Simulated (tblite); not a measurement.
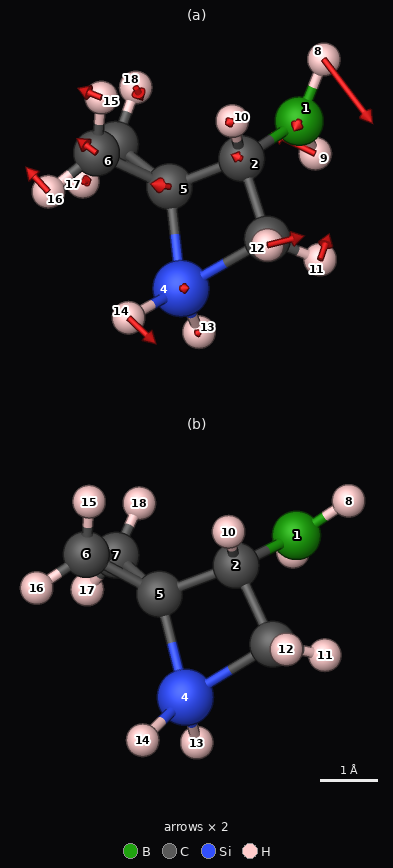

The structure of C₅H₁₁BSi before (top) and after (bottom) a relaxation, at one scale. The red arrows give the displacements, magnified 2 times.

The picture is a ball-and-stick view, seen at a tilt.

These are results of GFN2-xTB geometry optimisation, gas phase (tblite 0.8.0), not measurements. 

Q: Describe what moved and what it gained.

A: After 103 geometry steps the energy has fallen by 14.2 kcal/mol. An H atom moves most after the best rigid fit: 0.78 Å. Largest moves by element: H 0.78 Å, C 0.24 Å, B 0.14 Å, Si 0.10 Å. Near-neighbour distances that change, for instance: C–Si 1.834 → 1.886 Å, B–C 1.604 → 1.558 Å, C–H 1.120 → 1.081 Å, C–C 1.529 → 1.494 Å. Bond angles that change, for instance: Si–C–C 114.2° → 129.3°, B–C–C 112.4° → 99.4°, H–Si–H 121.3° → 110.6°. Groups turn about B–C by about 35°. The run took 0.57 s on 1 thread of Arm Neoverse V2 (shared host).
